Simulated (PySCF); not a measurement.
# C4H2BrF3O: magnetic properties

Wanted: magnetic properties for C4H2BrF3O (`C=C(C(=O)Br)C(F)(F)F`).

Programs: PySCF 2.14.0, with routines of our own; each step states its level. All values are computed. Atoms count from 0.

## (1) The starting structure

11 atoms, charge 0, multiplicity 1; geometry from: GFN2-xTB.

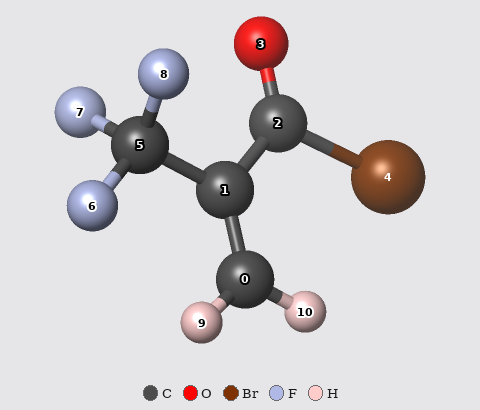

The starting geometry (carbon dark grey, oxygen red, bromine brown, fluorine light blue, hydrogen pink).

## (2) Magnetic properties: GIAO HF/pcSseg-1

The job: settings as JSON, then the geometry in Å.

```
{"job": {"kind": "mag", "xc": "HF", "basis": "pcSseg-1", "isotopologues": 0}, "charge": 0, "multiplicity": 1}
C      0.621122     1.313205    -0.311542
C      0.156323     0.097095    -0.046400
C      0.933863    -1.154525    -0.007813
O      0.533589    -2.241115     0.224977
Br     2.833260    -0.920599    -0.394676
C     -1.313552    -0.133709     0.263484
F     -2.016178     1.004892     0.219399
F     -1.490668    -0.648110     1.484269
F     -1.882235    -0.968774    -0.611138
H     -0.032327     2.170439    -0.314221
H      1.662230     1.483872    -0.532303
```

Level: GIAO HF/pcSseg-1 magnetisability, rotational g tensor and spin-rotation constants, non-relativistic, gas phase.

Launch:

```sh
> OMP_NUM_THREADS=1 python excited_run.py task.json out
```

The driver reads the jobs from task.json and runs them one after another.

Output:

```text
final grid: 114672 points
cycle   1  E = -3097.4967708529  dE =  8.983e-01  |g| = 1.287e+00  |ddm| = 3.308e+00
cycle   2  E = -3097.6756469854  dE = -1.789e-01  |g| = 9.725e-01  |ddm| = 1.552e+00
cycle   3  E = -3097.8385635535  dE = -1.629e-01  |g| = 1.329e-01  |ddm| = 7.763e-01
cycle   4  E = -3097.8430374149  dE = -4.474e-03  |g| = 5.397e-02  |ddm| = 1.335e-01
cycle   5  E = -3097.8439843627  dE = -9.469e-04  |g| = 1.651e-02  |ddm| = 8.042e-02
cycle   6  E = -3097.8441275369  dE = -1.432e-04  |g| = 7.638e-03  |ddm| = 2.619e-02
cycle   7  E = -3097.8441757152  dE = -4.818e-05  |g| = 2.899e-03  |ddm| = 2.139e-02
cycle   8  E = -3097.8441838839  dE = -8.169e-06  |g| = 1.180e-03  |ddm| = 9.459e-03
cycle   9  E = -3097.8441846278  dE = -7.440e-07  |g| = 3.427e-04  |ddm| = 2.806e-03
cycle  10  E = -3097.8441847237  dE = -9.587e-08  |g| = 1.047e-04  |ddm| = 1.030e-03
cycle  11  E = -3097.8441847299  dE = -6.190e-09  |g| = 3.976e-05  |ddm| = 2.675e-04
cycle  12  E = -3097.8441847307  dE = -8.285e-10  |g| = 1.334e-05  |ddm| = 9.273e-05
converged SCF energy = -3097.8441847307

Magnetisability tensor (1e-30 J/T^2)
    -1289.32        0.31      -38.21
        0.31    -1152.68      -49.77
      -38.21      -49.77    -1478.69
isotropic -1306.89   principal values   -1493.11  -1282.57  -1145.00
isotropic susceptibility -78.703 1e-6 cm^3/mol

Inertial axes            a          b          c
rot. const./GHz      2.6516     0.5869     0.5246
chi total           -77.095    -69.097    -89.917
chi diamagnetic    -529.386  -1807.882  -2047.294
chi paramagnetic    452.291   1738.785   1957.376
quadrupole/D A       -5.618      5.072      0.545
g nuclear            0.5226     0.4664     0.4765
g electronic        -0.5634    -0.4794    -0.4824
g total             -0.0408    -0.0130    -0.0058

Spin-rotation constants (kHz, H = +C I.J)
atom  isotope        aa         bb         cc
  4   79Br        0.940      1.709      1.152
  6    19F        2.558      0.606      0.480
  7    19F        3.597      0.551      0.444
  8    19F        3.599      0.549      0.445
  9     1H        0.018      0.000     -0.063
 10     1H        0.203     -0.039     -0.062
  0    13C*       1.381      0.226      0.057
  1    13C*       1.272      0.175      0.085
  2    13C*       1.476      0.159      0.139
  3    17O*      -1.707     -0.611     -0.043
  5    13C*       0.722      0.154      0.140
* in the singly substituted isotopologue
```

It took 42 s on 1 thread of Arm Neoverse V1, shared host; peak memory 0.86 GiB.

Key values:

```
              quantity                      value
       magnetisability           -1307·10⁻³⁰ J/T²
  molar susceptibility         -78.7·10⁻⁶ cm³/mol
rotational g (a, b, c)  -0.0408, -0.0130, -0.0058
```

The fields below are evaluated on a grid from the run's orbitals.

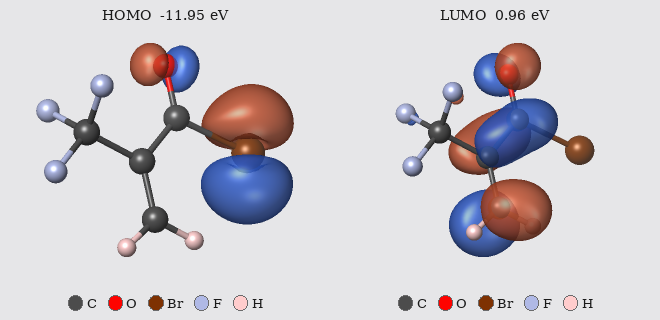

HF/pcSseg-1 orbitals near the gap, drawn at the value that encloses 70 % of each; the two colours are the two signs.

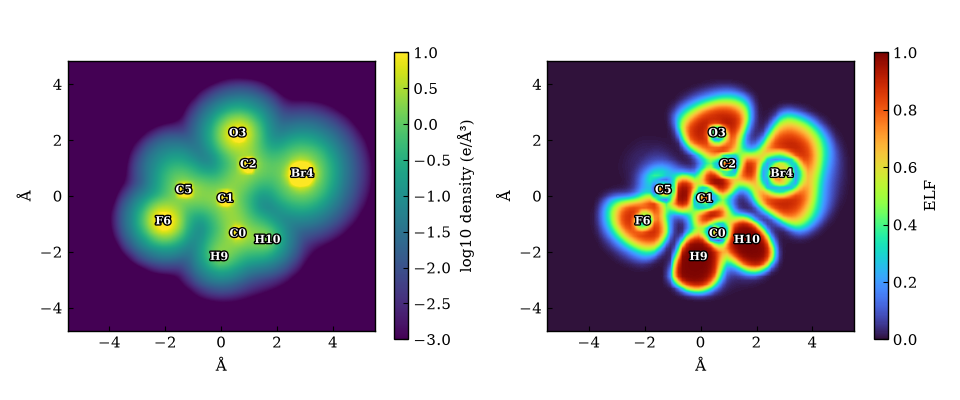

Density (left) and ELF (right) in a plane through or near 9 of the atoms.

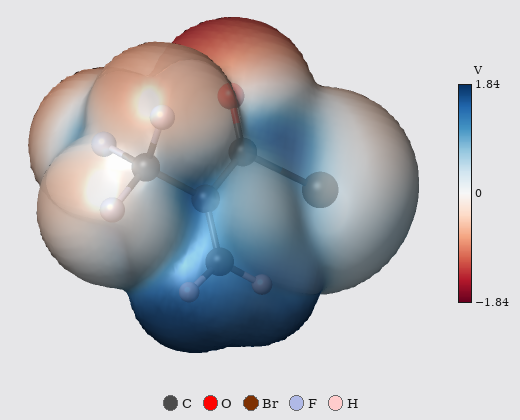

Electrostatic potential on the surface of density 0.002 e/bohr³; red is low, blue high. It runs from -1.31 V near O3 to 1.84 V near H9.

## (3) Magnetic properties: GIAO revPBE/6-31G*, grid 3

Settings changed since step 2:

```diff
@@ -1,2 +1,2 @@
-{"job": {"kind": "mag", "xc": "HF", "basis": "pcSseg-1", "isotopologues": 0}, "charge": 0, "multiplicity": 1}
+{"job": {"kind": "mag", "xc": "revPBE", "basis": "6-31G*", "grid": 3, "scf": {"conv": 1e-06}}, "charge": 0, "multiplicity": 1}
 C      0.621122     1.313205    -0.311542
```

Method: GIAO revPBE/6-31G* magnetisability, rotational g tensor and spin-rotation constants, non-relativistic, gas phase.

Output:

```text
final grid: 153384 points
cycle   1  E = -3101.5484189286  dE =  4.621e-01  |g| = 1.218e+00  |ddm| = 3.727e+00
cycle   2  E = -3099.4915620199  dE =  2.057e+00  |g| = 3.306e+00  |ddm| = 3.473e+00
cycle   3  E = -3101.6815787493  dE = -2.190e+00  |g| = 7.586e-01  |ddm| = 3.248e+00
cycle   4  E = -3101.8086507560  dE = -1.271e-01  |g| = 1.955e-01  |ddm| = 9.008e-01
cycle   5  E = -3101.8087313141  dE = -8.056e-05  |g| = 1.790e-01  |ddm| = 3.501e-01
cycle   6  E = -3101.8173957705  dE = -8.664e-03  |g| = 3.942e-02  |ddm| = 2.090e-01
cycle   7  E = -3101.8177936217  dE = -3.979e-04  |g| = 1.114e-02  |ddm| = 4.142e-02
cycle   8  E = -3101.8178232741  dE = -2.965e-05  |g| = 3.223e-03  |ddm| = 1.498e-02
cycle   9  E = -3101.8178254121  dE = -2.138e-06  |g| = 1.503e-03  |ddm| = 5.095e-03
cycle  10  E = -3101.8178258756  dE = -4.635e-07  |g| = 3.977e-04  |ddm| = 1.942e-03
converged SCF energy = -3101.8178258756

Magnetisability tensor (1e-30 J/T^2)
    -1216.26        5.75      -29.66
        5.75    -1041.41      -49.06
      -29.66      -49.06    -1357.34
isotropic -1205.00   principal values   -1370.06  -1211.55  -1033.40
isotropic susceptibility -72.567 1e-6 cm^3/mol

Inertial axes            a          b          c
rot. const./GHz      2.6516     0.5869     0.5246
chi total           -72.812    -62.381    -82.507
chi diamagnetic    -524.748  -1801.872  -2041.924
chi paramagnetic    451.935   1739.490   1959.417
quadrupole/D A       -4.426      3.932      0.494
g nuclear            0.5226     0.4664     0.4765
g electronic        -0.5630    -0.4796    -0.4829
g total             -0.0404    -0.0132    -0.0063

Spin-rotation constants (kHz, H = +C I.J)
atom  isotope        aa         bb         cc
  4   79Br        1.686      1.863      1.218
  6    19F        2.896      0.711      0.608
  7    19F        3.824      0.661      0.584
  8    19F        3.825      0.659      0.584
  9     1H       -0.008      0.001     -0.067
 10     1H        0.179     -0.039     -0.067
  0    13C*       1.149      0.217      0.061
  1    13C*       1.138      0.182      0.091
  2    13C*       1.241      0.178      0.149
  3    17O*      -1.407     -0.501     -0.071
  5    13C*       0.822      0.163      0.147
* in the singly substituted isotopologue
```

Wall time 53 s (1 thread of Arm Neoverse V1, shared host); peak memory 0.59 GiB.

In short:

```
              quantity                      value
       magnetisability           -1205·10⁻³⁰ J/T²
  molar susceptibility         -72.6·10⁻⁶ cm³/mol
rotational g (a, b, c)  -0.0404, -0.0132, -0.0063
```

## (4) Magnetic properties: GIAO mPW1PW91/6-31G*

Settings changed since step 3:

```diff
@@ -1,2 +1,2 @@
-{"job": {"kind": "mag", "xc": "revPBE", "basis": "6-31G*", "grid": 3, "scf": {"conv": 1e-06}}, "charge": 0, "multiplicity": 1}
+{"job": {"kind": "mag", "xc": "mPW1PW91", "basis": "6-31G*", "scf": {"damp": 2.0, "max_cycle": 90}}, "charge": 0, "multiplicity": 1}
 C      0.621122     1.313205    -0.311542
```

Level: GIAO mPW1PW91/6-31G* magnetisability, rotational g tensor and spin-rotation constants, non-relativistic, gas phase.

Output:

```text
damping 2.00 in the first 6 cycles
final grid: 114672 points
cycle   1  E = -3101.9890756399  dE =  6.135e-01  |g| = 1.205e+00  |ddm| = 3.630e+00
cycle   2  E = -3099.6628112418  dE =  2.326e+00  |g| = 3.572e+00  |ddm| = 1.820e+00
cycle   3  E = -3082.9232532839  dE =  1.674e+01  |g| = 7.909e+00  |ddm| = 1.365e+01
cycle   4  E = -3004.7367319295  dE =  7.819e+01  |g| = 1.208e+01  |ddm| = 2.322e+01
cycle   5  E = -2846.5507696372  dE =  1.582e+02  |g| = 1.105e+01  |ddm| = 8.743e+01
cycle   6  E = -2855.2027498968  dE = -8.652e+00  |g| = 1.898e+01  |ddm| = 1.038e+02
cycle   7  E = -2912.1461490596  dE = -5.694e+01  |g| = 1.307e+01  |ddm| = 5.359e+01
cycle   8  E = -2944.1979478664  dE = -3.205e+01  |g| = 1.288e+01  |ddm| = 3.646e+01
cycle   9  E = -3006.8402341689  dE = -6.264e+01  |g| = 1.511e+01  |ddm| = 5.250e+01
cycle  10  E = -3084.5429342170  dE = -7.770e+01  |g| = 6.576e+00  |ddm| = 3.753e+01
cycle  11  E = -3099.4403287988  dE = -1.490e+01  |g| = 3.278e+00  |ddm| = 1.370e+01
cycle  12  E = -3094.6514290777  dE =  4.789e+00  |g| = 3.954e+00  |ddm| = 8.746e+00
cycle  13  E = -3102.0076664822  dE = -7.356e+00  |g| = 1.080e+00  |ddm| = 7.477e+00
cycle  14  E = -3101.9104628366  dE =  9.720e-02  |g| = 1.157e+00  |ddm| = 1.466e+00
cycle  15  E = -3102.2151830889  dE = -3.047e-01  |g| = 3.903e-01  |ddm| = 1.084e+00
cycle  16  E = -3102.2493833090  dE = -3.420e-02  |g| = 2.091e-01  |ddm| = 4.565e-01
cycle  17  E = -3102.2608137944  dE = -1.143e-02  |g| = 1.096e-01  |ddm| = 3.656e-01
cycle  18  E = -3102.2631238620  dE = -2.310e-03  |g| = 3.315e-02  |ddm| = 1.007e-01
cycle  19  E = -3102.2633487624  dE = -2.249e-04  |g| = 1.110e-02  |ddm| = 3.297e-02
cycle  20  E = -3102.2633749064  dE = -2.614e-05  |g| = 2.962e-03  |ddm| = 1.320e-02
cycle  21  E = -3102.2633766693  dE = -1.763e-06  |g| = 5.743e-04  |ddm| = 2.617e-03
cycle  22  E = -3102.2633767198  dE = -5.053e-08  |g| = 2.632e-04  |ddm| = 6.034e-04
cycle  23  E = -3102.2633767336  dE = -1.380e-08  |g| = 5.267e-05  |ddm| = 2.459e-04
cycle  24  E = -3102.2633767342  dE = -5.925e-10  |g| = 2.046e-05  |ddm| = 8.182e-05
converged SCF energy = -3102.2633767342

Magnetisability tensor (1e-30 J/T^2)
    -1228.31        5.43      -33.19
        5.43    -1061.60      -50.61
      -33.19      -50.61    -1387.63
isotropic -1225.84   principal values   -1401.23  -1223.00  -1053.30
isotropic susceptibility -73.822 1e-6 cm^3/mol

Inertial axes            a          b          c
rot. const./GHz      2.6516     0.5869     0.5246
chi total           -73.518    -63.564    -84.384
chi diamagnetic    -524.930  -1802.526  -2042.225
chi paramagnetic    451.411   1738.962   1957.841
quadrupole/D A       -4.761      4.399      0.362
g nuclear            0.5226     0.4664     0.4765
g electronic        -0.5623    -0.4794    -0.4825
g total             -0.0397    -0.0130    -0.0059

Spin-rotation constants (kHz, H = +C I.J)
atom  isotope        aa         bb         cc
  4   79Br        1.340      1.795      1.180
  6    19F        2.726      0.665      0.556
  7    19F        3.683      0.612      0.525
  8    19F        3.683      0.610      0.525
  9     1H       -0.001      0.000     -0.066
 10     1H        0.184     -0.039     -0.067
  0    13C*       1.194      0.218      0.057
  1    13C*       1.156      0.179      0.088
  2    13C*       1.280      0.171      0.144
  3    17O*      -1.467     -0.530     -0.061
  5    13C*       0.787      0.158      0.143
* in the singly substituted isotopologue
```

Run time: 61 s. Hardware: 1 thread of Arm Neoverse V1, shared host; peak memory 0.81 GiB.

Despite a damping factor outside the range 0 to 1, the SCF converged in 24 cycles.

From this job:

```
              quantity                      value
       magnetisability           -1226·10⁻³⁰ J/T²
  molar susceptibility         -73.8·10⁻⁶ cm³/mol
rotational g (a, b, c)  -0.0397, -0.0130, -0.0059
```

## (5) The levels compared

| level | ξ (10⁻³⁰ J/T²) | g(a) | g(b) | gap (eV) | functions | time |
| --- | --- | --- | --- | --- | --- | --- |
| GIAO HF/pcSseg-1 | -1307 | -0.0408 | -0.0130 | 12.90 | 187 | 42 s |
| GIAO revPBE/6-31G*, grid 3 | -1205 | -0.0404 | -0.0132 | 3.39 | 148 | 53 s |
| GIAO mPW1PW91/6-31G* | -1226 | -0.0397 | -0.0130 | 5.75 | 148 | 61 s |

## (6) What came out

| quantity | value |
| --- | --- |
| magnetisability (step 2, GIAO HF/pcSseg-1) | -1307·10⁻³⁰ J/T² |
| molar susceptibility (step 2, GIAO HF/pcSseg-1) | -78.7·10⁻⁶ cm³/mol |
| rotational g (a, b, c) (step 2, GIAO HF/pcSseg-1) | -0.0408, -0.0130, -0.0058 |
| surface potential, least and greatest | -1.31 V and 1.84 V |
| magnetisability over the levels | -1307 to -1205·10⁻³⁰ J/T² |

What this shows: Steps that list no spin-orbit terms leave them out, which matters at and beside the heavy atoms. The magnetisability spreads by 8.2 % over 3 levels, from GIAO HF/pcSseg-1 (42 s) to GIAO revPBE/6-31G*, grid 3 (53 s); the runs took 42 s to 61 s. Vibrational averaging and real surroundings are missing from these values.
